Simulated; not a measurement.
## Electronic structure of C2H8BSi (charge +1) in real space

```xyz
12

C     0.4506   -1.3603   -1.7527
C    -1.3258   -0.3933    0.3605
B    -0.0874   -0.8177   -0.4160
Si    2.0451   -1.2024   -0.8258
H     0.0967   -2.3734   -2.0114
H     0.2828   -0.6965   -2.6184
H     2.8699    0.0105   -1.0054
H     2.6041   -2.3858   -0.1398
H     1.0250   -0.6431    0.4098
H    -2.2510   -0.5230   -0.2190
H    -1.3992   -0.9522    1.3123
H    -1.2297    0.6660    0.6682
```

Geometry: r2SCAN-D4/def2-SVP.

Method: isolated molecule in a Gaussian basis; Kohn-Sham density functional theory, functional PBE0.

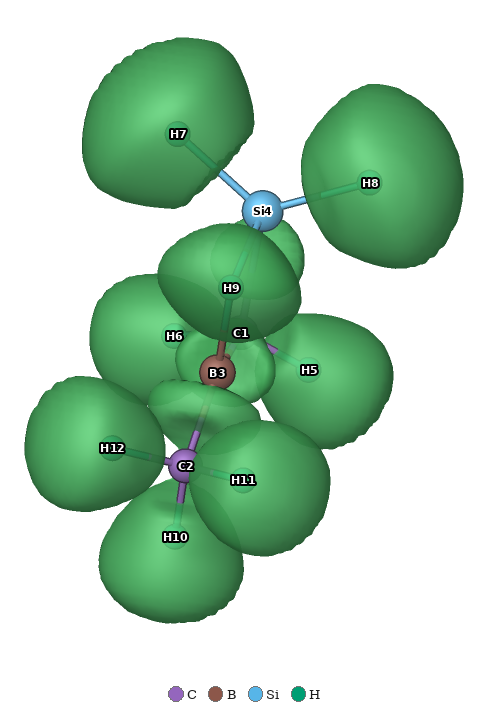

Figure 1. Isosurface of the electron localisation function at 0.8 (green), seen at an oblique angle. Core shells and regions of very low density are left out.

Question: What do the ELF domains correspond to?

Answer: At this value the surface marks out two regions between bonded B–C atoms (shared pairs), one region between bonded C–Si atoms (shared pairs) and eight regions around hydrogen nuclei. Along the contacts the grid gives the following. C–B (1.52 Å): the ELF peaks at about 0.95 between the atoms, as expected for a covalent bond. C–Si (1.85 Å): the ELF peaks at about 0.90 between the atoms; a shared electron pair.

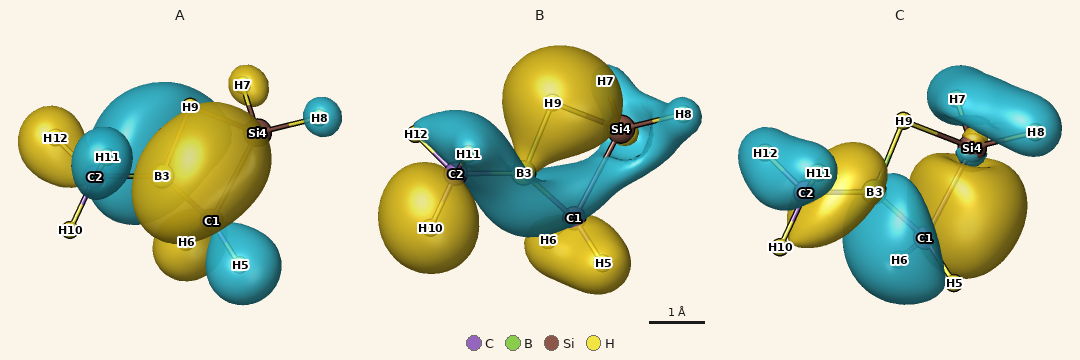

Figure 2. Three frontier orbitals at ±0.1 Å⁻³ᐟ² (yellow and cyan are the two phases), in no order.

Question: Order the three orbitals by energy and name them.

Answer: B is the HOMO−1 (−14.96 eV). Its weight (Hirshfeld) is mainly on C2 (about 20 %), H9 (about 15 %), B3 (about 15 %), Si4 (about 15 %), H10 (about 10 %) and C1 (about 10 %). C is the HOMO (−14.16 eV). Its weight (Hirshfeld) is mainly on C1 (about 40 %), Si4 (about 20 %), B3 (about 15 %) and C2 (about 10 %). A is the LUMO (−7.25 eV). It lies mainly on B3 (about 45 %), Si4 (about 10 %), C1 (about 10 %) and C2 (about 10 %).

Question: What is the HOMO–LUMO gap?

Answer: 6.91 eV between the orbital energies.

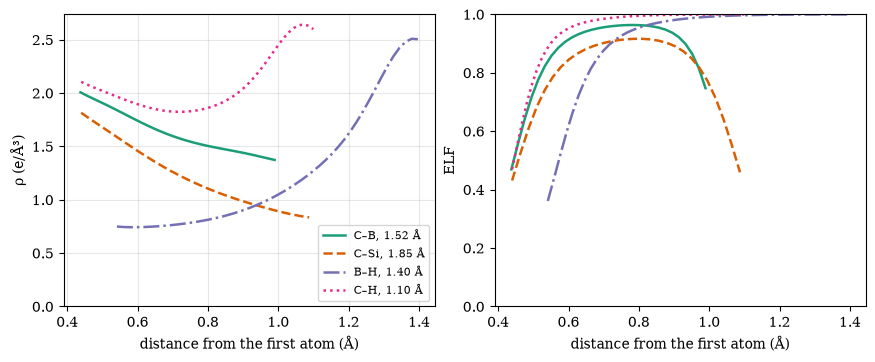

Figure 3. Electron density and ELF along straight lines between neighbouring atoms. The curves leave out the atomic cores.

Question: Compare the contacts.

Answer: C–B (1.52 Å): ρ at the midpoint is about 1.5 e/Å³; the ELF peaks at about 0.95 between the atoms: a covalent bond.
C–Si (1.85 Å): ρ at the midpoint is about 0.96 e/Å³; the ELF peaks at about 0.90 between the atoms (localised, covalent bonding).
B–H (1.40 Å): ρ is about 0.76 e/Å³ halfway; the ELF climbs to about 1 towards the hydrogen, as it does in any bond to H.
C–H (1.10 Å): ρ is about 2 e/Å³ halfway; the ELF climbs to about 1 towards the hydrogen (a covalent bond by its length).

Timing: the run behind this (12 atoms in its input) took 6.6 s of wall time on 2 threads of Arm Neoverse V2. The command was `dft run input.yaml --threads 2 --pin off --max-ram 4350MiB --events-out events.jsonl --progress --plain --runs-dir runs`. The host was shared, so the time is rough. The program was a development build.
